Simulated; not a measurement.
# How the conductance of TiC/MgO/NbN changes with thickness

Aim: the conductance of TiC/MgO/NbN junctions as the barrier thickens. The lower electrode is TiC rock salt(111), the upper one NbN rock salt(111); the barrier is MgO rock salt(111) (O and Mg faces). In the first transport cell, after relaxation, the nearest pair of electrode and barrier is C–O at 1.33 Å, along the normal, at the lower face and Nb–Mg at 3.12 Å, at a slant, at the upper one. All share a net of side 3.033 Å, which strains the lower electrode by -0.9 %, the upper one by -3.0 % and the barrier by +0.9 %, against typed lattice constants near PBE's. The first steps treat the bulk electrodes alone.

Calculated with an electronic-structure code; PBE DFT, plane waves, PAW files, in the first sound run; inputs show where later runs differ.

## 1. Set-up

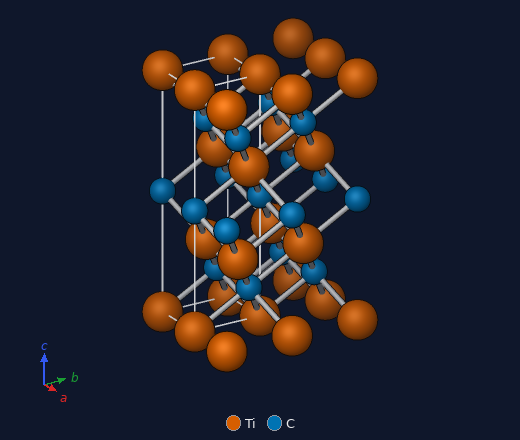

Start, viewed slightly off an axis; titanium orange, carbon blue. 2×2×1 cells are drawn. Bonds to atoms that aren't drawn are left out. Some periodic images of atoms are drawn too.

## 2. The strained electrode, electrode TiC rock salt(111)

The electrode is held to the junction's net and relaxed along the normal; its spacing is used for the ideal lead layers.

Input file input.yaml:

```yaml
crystal:
  lattice:
    - [3.033, 0.0, 0.0]
    - [-1.5165, 2.6266550497, 0.0]
    - [0.0, 0.0, 7.5491143216]
  atoms:
    - { symbol: Ti, position: [0.0, 0.0, 0.0] }
    - { symbol: C, position: [0.3333333333, 0.6666666667, 0.1666666667] }
    - { symbol: Ti, position: [0.6666666667, 0.3333333333, 0.3333333333] }
    - { symbol: C, position: [0.0, 0.0, 0.5] }
    - { symbol: Ti, position: [0.3333333333, 0.6666666667, 0.6666666667] }
    - { symbol: C, position: [0.6666666667, 0.3333333333, 0.8333333333] }
kpoints:
  mp_grid: { grid: [12, 12, 4] }
scf:
  occupations: { method: fermi_dirac, width: 0.1 }
  max_iter: 150
hamiltonian:
  xc: pbe
relax:
  f_tol: 0.01
  max_steps: 40
  cell: { fix: [a, b, angles] }
```

Launch:

```
dft run input.yaml --threads 4 --pin off --max-ram 12288MiB --backend cpu --events-out ev --progress --plain --runs-dir out
```

Numbers of over 12 decimals in the logs are rounded to 6 here.

The program printed:

```text
Engine: dft, aarch64-unknown-linux-gnu
Pseudopotentials: kind: paw
Pseudopotential: Ti, paw, valence charge 12, recommended cutoff 420 eV (normal), Ti.paw
Pseudopotential: C, paw, valence charge 4, recommended cutoff 420 eV (normal), C.paw
Functional definition: PBE
  parameter kappa = 0.804
  parameter beta = 0.066725
  exchange = pbe_x(kappa = kappa, mu = beta*pi^2/3)
  correlation = pbe_c(beta = beta)
Crystal: 6 atoms, lattice volume = 60.141 Å³
Basis set: ecut = 420 eV, 1189 PW (Γ), exchange–correlation on 48×48×108 points (8 copies of the dense FFT grid, shifted against one another)
Bands: 30, of which v1, the nominal top of the filled ones, is band 24 counted from 1 (23 counted from 0)
Symmetry: 36 space group operations
Space group: R-3m (ITA 166), of the structure as read, at distance tolerance 3.9e-5 Å
k-points: 69 of 576
Non-local potential: Ti, projectors of the file, l = 0: 3, l = 1: 2, l = 2: 3, l = 3: 1
Non-local potential: C, projectors of the file, l = 0: 2, l = 1: 2, l = 2: 1
PAW form: soft (Blöchl's): semilocal exchange-correlation on the pseudo side does not see the compensation charge
PAW one-centre angular grid: Ti, 590 points (default); XC on 64 Gauss nodes
PAW one-centre angular grid: C, 110 points (default); XC on 64 Gauss nodes
Initial density: superposition of atomic densities (neutral atoms: chi_scale 0, normalization atom), corrected by the library's trained network
Initial wavefunctions: pseudopotential atomic-orbital guess
Functional: x = pbe(κ = 0.804, μ = 0.219515), c = pbe(β = 0.066725)
SCF iter   1: F=—  HF=-8256.811144 eV  |F-HF|=—  |Δ(HF+E_count)|=         —  Δρ=3.74e-3  dr2=6.14e-3  ethr=1.77e-3  ⟨swp⟩=4.0  Hψ=7627  notcnv=0
preconditioner: auto → Kerker (q_TF=auto, 2.628 Å⁻¹)  [metal: Δε(μ)=0.061 eV  Ē_g=6.828 eV  σ=0.100 eV  W_gap=0.15  n_scr=24 (ndim 8)  ℏωp=23.5 eV  f_vac=0.000  D(μ)=0.83/eV (n_scr^D=2)]
SCF iter   2: F=—  HF=-8256.809851 eV  |F-HF|=—  |Δ(HF+E_count)|=   1.29e-3  Δρ=1.77e-3  dr2=9.75e-4  ethr=1.28e-5  ⟨swp⟩=2.0  Hψ=2859  notcnv=0
SCF iter   3: F=—  HF=-8256.809869 eV  |F-HF|=—  |Δ(HF+E_count)|=   1.82e-5  Δρ=5.32e-4  dr2=1.07e-4  ethr=2.03e-6  ⟨swp⟩=2.0  Hψ=2411  notcnv=0
SCF iter   4: F=—  HF=-8256.809867 eV  |F-HF|=—  |Δ(HF+E_count)|=   1.96e-6  Δρ=8.97e-5  dr2=2.98e-6  ethr=2.23e-7  ⟨swp⟩=2.6  Hψ=2874  notcnv=0
SCF iter   5: F=—  HF=-8256.809786 eV  |F-HF|=—  |Δ(HF+E_count)|=   8.07e-5  Δρ=1.56e-5  dr2=8.25e-8  ethr=6.22e-9  ⟨swp⟩=2.2  Hψ=2687  notcnv=0
SCF iter   6: F=-8256.809786 eV  HF=-8256.809786 eV  |F-HF|=1.11e-9  |Δ(HF+E_count)|=   4.67e-8  Δρ=2.23e-6  dr2=1.38e-9  ethr=1.72e-10  ⟨swp⟩=2.4  Hψ=6577  notcnv=0
SCF 1 converged in 6 iterations: F = -8256.809786 eV  dr2 = 1.38e-9
  greatest PAW one-centre occupation: 0.999 electrons in one spin orbital (limit 2), on the Ti atom at site 4 (counted from 0), in its partial waves of l = 0
relax step   1: F+E_penalty+E_count = -8256.80978609 eV  Δ(F+E_penalty+E_count) = +0.000e0 eV  max|allowed force component| = 1.295e-25 eV/Å  Δτ_max = 0.0000 Å  P = +3.743 GPa  Ω = 60.141 Å³  fix = [a, b, alpha, beta, gamma]  reactions: a +5.616, b +5.616 GPa  (6 SCF iters, dr2 threshold 1.00e-7 eV, accepted)
Initial density: handed on by an earlier stage of this run
Initial wavefunctions: pseudopotential atomic-orbital guess (no wavefunctions were taken with the density)
iter 1 solved again at ethr=3.09e-8 eV; its pass at ethr=3.10e-3 eV (dr2=1.48e-5 eV) is discarded
SCF iter   1: F=—  HF=-8256.809853 eV  |F-HF|=—  |Δ(HF+E_count)|=         —  Δρ=2.16e-6  dr2=1.22e-9  ethr=3.09e-8  ⟨swp⟩=3.2  Hψ=12246  notcnv=0
eigensolver tolerance schedule: the retry pair's looser diagonalisation over-reported the residual by 12139.21 of it (diagonalisation noise at 0.14 of the residual, at the tolerance the schedule requests for it); recorded, not acted on — ethr = c·dr2/N_el stays at c = 1.0e-1
preconditioner: auto → Kerker (q_TF=auto, 2.628 Å⁻¹)  [metal: Δε(μ)=0.057 eV  Ē_g=6.850 eV  σ=0.100 eV  W_gap=0.14  n_scr=24 (ndim 8)  ℏωp=23.5 eV  f_vac=0.000  D(μ)=0.81/eV (n_scr^D=2)]
SCF iter   2: F=—  HF=-8256.809786 eV  |F-HF|=—  |Δ(HF+E_count)|=   6.74e-5  Δρ=1.44e-6  dr2=5.38e-10  ethr=2.55e-12  ⟨swp⟩=3.1  Hψ=4231  notcnv=0
SCF iter   3: F=—  HF=-8256.809786 eV  |F-HF|=—  |Δ(HF+E_count)|=  6.04e-10  Δρ=5.47e-7  dr2=1.19e-10  ethr=1.12e-12  ⟨swp⟩=3.0  Hψ=4184  notcnv=0
SCF iter   4: F=-8256.809786 eV  HF=-8256.809786 eV  |F-HF|=5.46e-12  |Δ(HF+E_count)|=    0.00e0  Δρ=2.50e-7  dr2=1.48e-11  ethr=1.00e-12  ⟨swp⟩=4.0  Hψ=6184  notcnv=0
SCF 2 converged in 4 iterations: F = -8256.809786 eV  dr2 = 1.48e-11
relax step   2: F+E_penalty+E_count = -8256.80978609 eV  Δ(F+E_penalty+E_count) = -2.656e-10 eV  max|allowed force component| = 5.152e-28 eV/Å  Δτ_max = 0.0000 Å  P = +3.743 GPa  Ω = 60.141 Å³  fix = [a, b, alpha, beta, gamma]  reactions: a +5.616, b +5.616 GPa  stress off target by 3.92e-3 GPa on what of the cell is left free  SCF on the basis re-selected at this cell (its energy is not comparable with the rows above)  (4 SCF iters)
basis re-selected at this cell: Δ(F+E_penalty+E_count) = -2.656e-10 eV, ΔP = +0.000 GPa vs the last step (what re-selecting the basis moved, of the pressure what is left beyond the Pulay correction that the steps carried, after the strain that the cell walked since its last selection, with what the two solves' SCF thresholds leave and, on support functions, any second-order correction that the steps lacked; it is no  [...]
SCF converged after 4 iterations
Free energy (F): -8256.809786 eV
Harris-Foulkes:  -8256.809786 eV  (|F-HF|=5.46e-12)
Internal energy: -8256.781257 eV  (E = F + TS)
E sigma→0 (E₀):  -8256.795521 eV
Entropy (-TS):   -0.028529 eV (-4.755 meV/atom)
Fermi energy:    14.932360 eV
--- Per-component energies (eV) ---
  E_band       = -321.516825
  E_kinetic    = 1089.516981
  E_local      = -2302.222071  (includes V_loc(G=0)·N_el)
  E_nonlocal   = 96.076973
  E_hartree    = 937.246271
  E_xc         = -442.994506
  E_vxc        = -553.291112  (∫ρ·V_xc dr)
  E_paw        = -3436.008958  (= ΣΔE_a)
  E_vpaw       = -526.090606  (= ΣTr[D̂ρ^β])
  E_aug_tail   = 0.000461  (compensation charges beyond the density's cutoff)
  E_ewald      = -4198.396408
  E_smearing   = -0.028529  (= −TS)
  E_closure    = 0.000000  (closes the sum)
  Σ components = -8256.809786   (vs F -8256.809786, Δ=0.00e0)
--- Forces (eV/Å), atoms counted from 1 ---
  atom   1  Ti    -0.00000000     0.00000000     0.00000000
  atom   2  C      0.00000000     0.00000000     0.00000000
  atom   3  Ti     0.00000000    -0.00000000    -0.00000000
  atom   4  C      0.00000000     0.00000000     0.00000000
  atom   5  Ti     0.00000000     0.00000000     0.00000000
  atom   6  C     -0.00000000     0.00000000    -0.00000000
  max |Σ_I F_I| component: 2.36e-28 eV/Å
--- Stress (GPa, compression-positive) ---
        5.616378       0.000000      -0.000000
       -0.000000       5.616378      -0.000000
       -0.000000      -0.000000      -0.003922
  P = ⅓ Tr σ = 3.7429 GPa (37.429 kbar)
--- Relaxed structure (1 steps of the walk, 1 accepted, 1 SCFs on fresh bases) ---
  F+E_penalty+E_count = -8256.80978609 eV   max|allowed force component| = 5.152e-28 eV/Å   (the final SCF, on the basis selected at the relaxed cell)
  cell:  # Å, volume = 60.1411 Å³
    - [3.033000, 0.0, 0.0]
    - [-1.516500, 2.626655, 0.0]
    - [0.0, 0.0, 7.5491143216]
  atoms:
    - { symbol: Ti, position: [0.0, 0.0, 0.0] }
    - { symbol: C, position: [0.333333, 0.666667, 0.166667] }
    - { symbol: Ti, position: [0.666667, 0.333333, 0.333333] }
    - { symbol: C, position: [0.0, 0.0, 0.500000] }
    - { symbol: Ti, position: [0.333333, 0.666667, 0.666667] }
    - { symbol: C, position: [0.666667, 0.333333, 0.833333] }
```

Wall time 4.1 s (4 threads of Arm Neoverse V1, shared host); peak memory 0.43 GiB.

Little changed from the start: no atom moved by 0.005 Å and no cell edge by 0.1 %.

This step gave:

- free energy: -8256.8098 eV
- Fermi energy: 14.93 eV
- pressure: 3.743 GPa

## 3. Layer spacing of the electrode, electrode NbN rock salt(111)

System of this step: NbN. Symmetry: R-3m, No. 166, trigonal system. The conventional cell has a = 3.033 Å, b = 3.033 Å, c = 7.814 Å, α = 90.00°, β = 90.00°, γ = 120.00°. Nb has 6 N at 2.18 Å nearest. N has 6 Nb at 2.18 Å nearest. Farther neighbours and most contacts between anions are not listed.

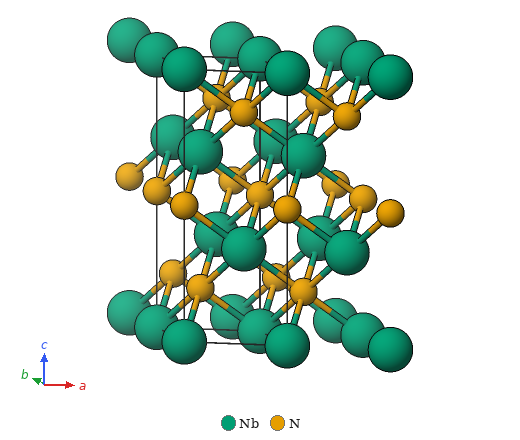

The cell of this step (niobium teal, nitrogen orange). Bonds to atoms that aren't drawn are left out. 2×2×1 cells are drawn. Some periodic images of atoms are drawn too.

The electrode is held to the junction's net and relaxed along the normal; its spacing is used for the ideal lead layers.

input.yaml, the sections that differ from step 2:

```yaml
crystal:
  lattice:
    - [3.033, 0.0, 0.0]
    - [-1.5165, 2.6266550497, 0.0]
    - [0.0, 0.0, 7.8141180952]
  atoms:
    - { symbol: Nb, position: [0.0, 0.0, 0.0] }
    - { symbol: "N", position: [0.3333333333, 0.6666666667, 0.1666666667] }
    - { symbol: Nb, position: [0.6666666667, 0.3333333333, 0.3333333333] }
    - { symbol: "N", position: [0.0, 0.0, 0.5] }
    - { symbol: Nb, position: [0.3333333333, 0.6666666667, 0.6666666667] }
    - { symbol: "N", position: [0.6666666667, 0.3333333333, 0.8333333333] }
# kpoints, scf, hamiltonian, relax: as in step 2
```

The program printed:

```text
[...]
Crystal: 6 atoms, lattice volume = 62.252 Å³
Basis set: ecut = 420 eV, 1203 PW (Γ), exchange–correlation on 48×48×108 points (8 copies of the dense FFT grid, shifted against one another)
Bands: 33, of which v1, the nominal top of the filled ones, is band 27 counted from 1 (26 counted from 0)
Symmetry: 36 space group operations
[...]
k-points: 69 of 576
[...]
SCF iter   1: F=—  HF=-14814.509583 eV  |F-HF|=—  |Δ(HF+E_count)|=         —  Δρ=2.30e-3  dr2=1.55e-3  ethr=1.77e-3  ⟨swp⟩=5.2  Hψ=19973  notcnv=0  defer=22
automatic band count: the SCF goes on with 39 bands, as 33 were too few: the levels above may hold too much charge
[...]
SCF iter   2: F=—  HF=-14814.508975 eV  |F-HF|=—  |Δ(HF+E_count)|=   6.08e-4  Δρ=1.44e-3  dr2=7.94e-4  ethr=2.87e-6  ⟨swp⟩=2.0  Hψ=4719  notcnv=0  defer=24
[...]
SCF iter   6: F=-14814.509196 eV  HF=-14814.509196 eV  |F-HF|=6.59e-9  |Δ(HF+E_count)|=   1.18e-8  Δρ=3.96e-6  dr2=9.98e-9  ethr=1.85e-10  ⟨swp⟩=4.0  Hψ=7449  notcnv=0
SCF 1 converged in 6 iterations: F = -14814.509196 eV  dr2 = 9.98e-9
[...]
relax step   1: F+E_penalty+E_count = -14814.50919574 eV  Δ(F+E_penalty+E_count) = +0.000e0 eV  max|allowed force component| = 4.271e-27 eV/Å  Δτ_max = 0.0000 Å  P = +13.820 GPa  Ω = 62.252 Å³  fix = [a, b, alpha, beta, gamma]  reactions: a +16.702, b +16.702 GPa  (6 SCF iters, dr2 threshold 1.00e-7 eV, accepted)
Crystal: 6 atoms, lattice volume = 63.574 Å³
Basis set: ecut = 420 eV, 1215 PW (Γ), exchange–correlation on 48×48×108 points (8 copies of the dense FFT grid, shifted against one another)
Bands: 39, of which v1, the nominal top of the filled ones, is band 27 counted from 1 (26 counted from 0)
[...]
SCF iter   6: F=-14814.533674 eV  HF=-14814.533674 eV  |F-HF|=3.89e-10  |Δ(HF+E_count)|=   4.00e-9  Δρ=2.13e-6  dr2=2.34e-9  ethr=1.66e-10  ⟨swp⟩=1.8  Hψ=7590  notcnv=0
SCF 2 converged in 6 iterations: F = -14814.533674 eV  dr2 = 2.34e-9
relax step   2: F+E_penalty+E_count = -14814.53367416 eV  Δ(F+E_penalty+E_count) = -2.448e-2 eV  max|allowed force component| = 6.343e-27 eV/Å  Δτ_max = 0.0000 Å  P = +6.450 GPa  Ω = 63.574 Å³  energy of the carried Pulay correction = -3.571e-3 eV  fix = [a, b, alpha, beta, gamma]  reactions: a +10.207, b +10.207 GPa  (6 SCF iters, dr2 threshold 6.00e-7 eV, accepted)
Crystal: 6 atoms, lattice volume = 63.420 Å³
[...]
SCF iter   6: F=-14814.534631 eV  HF=-14814.534631 eV  |F-HF|=1.82e-12  |Δ(HF+E_count)|=  1.66e-10  Δρ=3.06e-7  dr2=3.82e-11  ethr=3.01e-12  ⟨swp⟩=1.0  Hψ=7089  notcnv=0
SCF 3 converged in 6 iterations: F = -14814.534631 eV  dr2 = 3.82e-11
relax step   3: F+E_penalty+E_count = -14814.53463078 eV  Δ(F+E_penalty+E_count) = -9.566e-4 eV  max|allowed force component| = 3.254e-27 eV/Å  Δτ_max = 0.0000 Å  P = +7.268 GPa  Ω = 63.420 Å³  energy of the carried Pulay correction = -3.158e-3 eV  fix = [a, b, alpha, beta, gamma]  reactions: a +10.934, b +10.934 GPa  (6 SCF iters, dr2 threshold 6.00e-7 eV, accepted)
[...]
relax step   4: F+E_penalty+E_count = -14814.53465880 eV  Δ(F+E_penalty+E_count) = -2.802e-5 eV  max|allowed force component| = 8.601e-27 eV/Å  Δτ_max = 0.0000 Å  P = +7.320 GPa  Ω = 63.410 Å³  energy of the carried Pulay correction = -3.132e-3 eV  fix = [a, b, alpha, beta, gamma]  reactions: a +10.980, b +10.980 GPa  (6 SCF iters, dr2 threshold 1.00e-8 eV, accepted)
[...]
relax step   5: F+E_penalty+E_count = -14814.53832951 eV  Δ(F+E_penalty+E_count) = -3.671e-3 eV  max|allowed force component| = 3.469e-28 eV/Å  Δτ_max = 0.0000 Å  P = +7.403 GPa  Ω = 63.410 Å³  fix = [a, b, alpha, beta, gamma]  reactions: a +11.024, b +11.024 GPa  stress off target by 1.60e-1 GPa on what of the cell is left free  SCF on the basis re-selected at this cell (its energy is not comparable with the rows above)  (8 SCF iters)
[...]
relax step   6: F+E_penalty+E_count = -14814.53827689 eV  Δ(F+E_penalty+E_count) = +5.262e-5 eV  max|allowed force component| = 4.014e-27 eV/Å  Δτ_max = 0.0000 Å  P = +7.274 GPa  Ω = 63.434 Å³  energy of the carried Pulay correction = -6.492e-5 eV  fix = [a, b, alpha, beta, gamma]  reactions: a +10.910, b +10.910 GPa  (6 SCF iters, dr2 threshold 6.39e-8 eV, accepted)
[...]
SCF iter   7: F=-14814.538326 eV  HF=-14814.538326 eV  |F-HF|=0.00e0  |Δ(HF+E_count)|=  1.82e-12  Δρ=3.46e-9  dr2=3.79e-15  ethr=1.00e-12  ⟨swp⟩=1.3  Hψ=5693  notcnv=0
SCF 7 converged in 7 iterations: F = -14814.538326 eV  dr2 = 3.79e-15
relax step   7: F+E_penalty+E_count = -14814.53832581 eV  Δ(F+E_penalty+E_count) = -4.892e-5 eV  max|allowed force component| = 6.162e-28 eV/Å  Δτ_max = 0.0000 Å  P = +7.274 GPa  Ω = 63.434 Å³  fix = [a, b, alpha, beta, gamma]  reactions: a +10.910, b +10.910 GPa  stress off target by 4.07e-3 GPa on what of the cell is left free  SCF on the basis re-selected at this cell (its energy is not comparable with the rows above)  (7 SCF iters)
[...]
SCF converged after 7 iterations
Free energy (F): -14814.538326 eV
[...]
Internal energy: -14814.432506 eV  (E = F + TS)
E sigma→0 (E₀):  -14814.485416 eV
Entropy (-TS):   -0.105820 eV (-17.637 meV/atom)
Fermi energy:    20.602033 eV
[...]
--- Stress (GPa, compression-positive) ---
       10.909634       0.000000      -0.000000
        0.000000      10.909634      -0.000000
        0.000000      -0.000000       0.004072
  P = ⅓ Tr σ = 7.2744 GPa (72.744 kbar)
--- Relaxed structure (5 steps of the walk, 5 accepted, 2 SCFs on fresh bases) ---
[...]
cell:  # Å, volume = 63.4342 Å³
    - [3.033000, 0, 0]
    - [-1.516500, 2.626655, 0]
    - [0, 0, 7.962479]
  atoms:
    - { symbol: Nb, position: [0, 0, 0] }
    - { symbol: N, position: [0.333333, 0.666667, 0.166667] }
    - { symbol: Nb, position: [0.666667, 0.333333, 0.333333] }
    - { symbol: N, position: [0, 0, 0.500000] }
    - { symbol: Nb, position: [0.333333, 0.666667, 0.666667] }
    - { symbol: N, position: [0.666667, 0.333333, 0.833333] }
```

It took 15 s on 4 threads; peak memory 0.46 GiB.

Step by step:

| step | energy less that of the first step (eV) | largest force component (eV/Å) | pressure (GPa) | volume (Å³) |
| --- | --- | --- | --- | --- |
| 1 | 0.0000 | 0.0000 | 13.82 | 62.25 |
| 2 | -0.0245 | 0.0000 | 6.45 | 63.57 |
| 3 | -0.0254 | 0.0000 | 7.27 | 63.42 |
| 4 | -0.0255 | 0.0000 | 7.32 | 63.41 |
| 5* | -0.0291 | 0.0000 | 7.40 | 63.41 |
| 6 | -0.0291 | 0.0000 | 7.27 | 63.43 |
| 7* | -0.0291 | 0.0000 | 7.27 | 63.43 |

Relaxation steps marked * repeat the geometry before them on a plane-wave basis chosen anew for their cell, so energy and pressure can jump there.

Forces are held to the 36 operations that the run works with; a distortion that breaks them can't arise in this run.

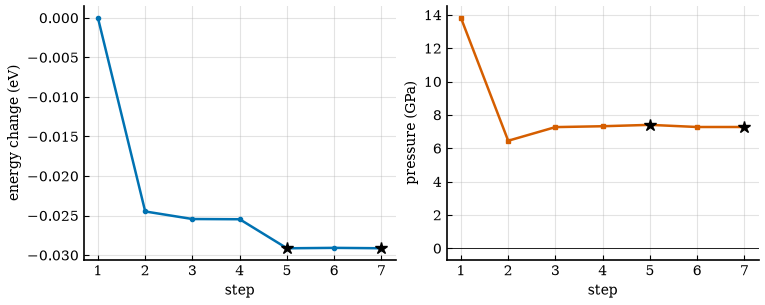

Energy and pressure along the relaxation. Stars mark steps on a basis chosen anew.

| conventional cell, symmetrised | before | after | change |
| --- | --- | --- | --- |
| a (Å) | 3.033 | 3.033 | +0.0 % |
| b (Å) | 3.033 | 3.033 | +0.0 % |
| c (Å) | 7.814 | 7.962 | +1.9 % |
| volume (Å³/atom) | 10.38 | 10.57 | +1.9 % |

Final coordinates:

```xyz
6
Lattice="3.0330 0.0000 0.0000 -1.5165 2.6267 0.0000 0.0000 0.0000 7.9625" Properties=species:S:1:pos:R:3 pbc="T T T"
Nb    0.0000    0.0000    0.0000
N     0.0000    1.7511    1.3271
Nb    1.5165    0.8756    2.6542
N     0.0000    0.0000    3.9812
Nb    0.0000    1.7511    5.3083
N     1.5165    0.8756    6.6354
```

Numbers from this step:

| Property | Result |
| --- | --- |
| free energy | -14814.5383 eV |
| Fermi energy | 20.60 eV |
| pressure | 7.274 GPa |

(Part 1 of 8 ends here.)

[Logs are printed without paths, hosts, clocks, repeated set-up lines and the standing remarks that a program may print on its own settings, such as how far it seeks lower states.]

[Hosts, paths, dates, database ids (printed as entryN), source tags and the programs' standing remarks are cut or masked in the printed files.]
